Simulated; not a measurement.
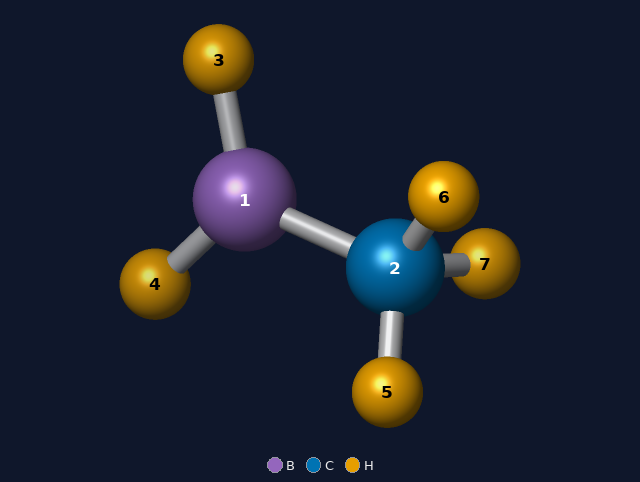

Computed geometry: PBE0-D4/def2-TZVP optimisation.

Give the bond lengths.

| bond | length (Å) |
| --- | --- |
| B1–C2 | 1.548 |
| B1–H3 | 1.199 |
| B1–H4 | 1.199 |
| C2–H5 | 1.091 |
| C2–H6 | 1.091 |
| C2–H7 | 1.105 |

Time and hardware: the PBE0-D4/def2-TZVP relaxation behind this (7 atoms in its input) took 3.3 s (wall time) on 4 threads (processor not recorded). The program was a development build.
